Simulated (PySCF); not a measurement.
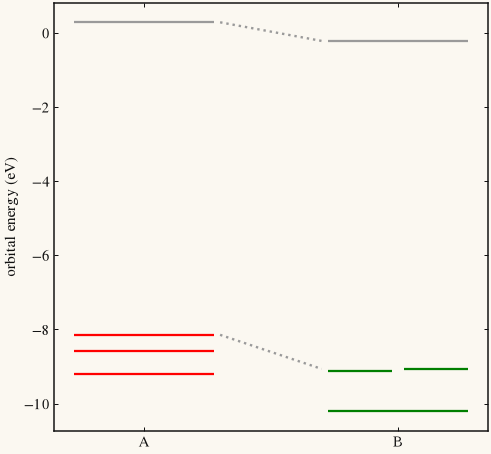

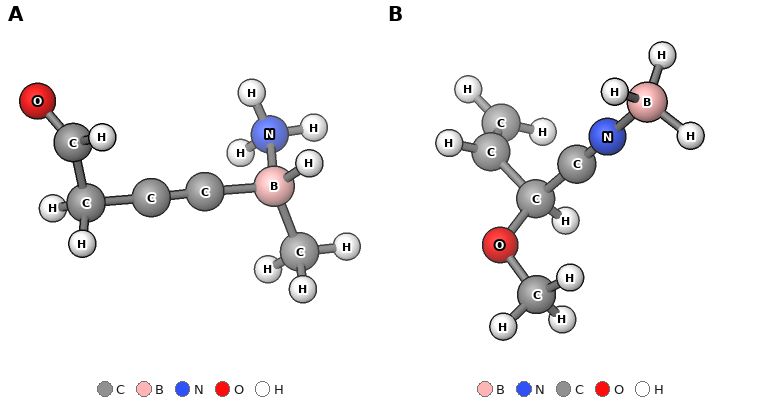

Related molecules: A is C₅H₁₀BNO, SMILES C[B@@H-]([NH3+])C#CCC=O; B is C₅H₁₀BNO, SMILES [BH3-][N+]#C[C@H](C=C)OC. Frontier orbital energies, CAM-B3LYP/def2-SVPD, PySCF 2.14.0, at a GFN2-xTB geometry (no frequency check); drawn are at most three filled levels and, in grey, the LUMO with any level within 0.03 eV of it; dotted lines join the HOMOs and the LUMOs.

What does the change do to the frontier levels?

Answer. From A to B the HOMO falls by 0.92 eV and the LUMO falls by 0.50 eV, so the separation goes from 8.43 to 8.84 eV.

Limits of at least one run: empty levels above zero depend strongly on the basis; one conformer of a flexible molecule; the tight-binding geometry is rougher than a DFT one and adds to the error.

Timing: of two timed runs behind this (TDDFT CAM-B3LYP/def2-SVPD; inputs of 18 atoms), the shorter took 2.1 min of wall time and the longer 2.2 min, on one thread of Arm Neoverse V1. The hosts were shared with other jobs.
